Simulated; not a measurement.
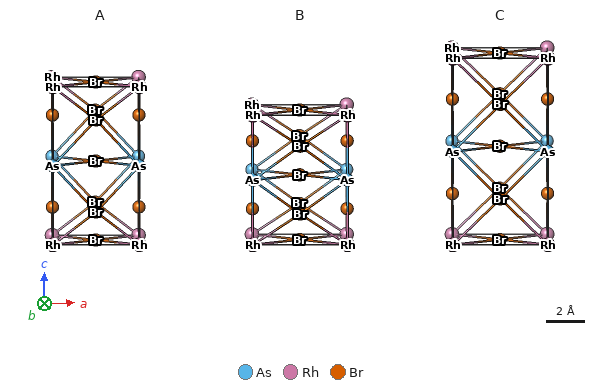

3 geometries from one relaxation of crystalline AsRhBr6 (built on the TiAlNi6-123 type type), in shuffled order. The picture is a ball-and-stick view of the cell of the calculation, seen from a free direction.

Method: DFT, PBEsol, plane waves, PAW. (plane-wave cutoff 420 eV; k-point mesh 4 × 4 × 2; occupations fermi dirac; smearing width 0.03 eV; no spin polarisation; cell and atoms relaxed; force threshold 0.01 eV/Å; at most 120 steps)

Question: Order the frames from highest to lowest energy.

Answer: C, A, B. They are steps 0, 7, 17, at +3.340 eV per cell of the calculation, +0.343 eV per cell of the calculation relative to the last. The energy falls by 3.340 eV per cell of the calculation in 15 accepted moves (17 points after the start). Largest force component: 0.033 eV/Å at the start, 0.0078 eV/Å at the end. Pressure: −7.82 GPa at the start and 0.00 GPa at the end. The line search rejected the trial step at point 14 of the run, counted from 0. The SCF was repeated once at an unchanged geometry on a basis and grid sized afresh for the cell, which shifted the energy by 5.5 meV per cell of the calculation at most. The largest moves relative to the cell, 0.061 Å, are those of Br atoms. As and Rh stay in place. Cell: a = b 5.024 → 4.999 Å (−0.5 %), c 9.907 → 6.883 Å (−30.5 %). Volume −31.2 %. Some distances before and after: Br–Br 4.892 → 3.276 Å, As–Rh 4.953 → 3.441 Å, Br–Rh 3.506 → 2.989 Å, Br–Br 3.506 → 2.989 Å. The space group stays P4/mmm (No. 123). The run took 91 s on 4 threads of Intel(R) Xeon(R) Processor @ 2.50GHz (Skylake/Cascade Lake), on a shared host, peak memory 0.72 GiB.

Limits of the set-up: without a dispersion correction the spacing of layers or molecules that only dispersion holds together is unreliable.
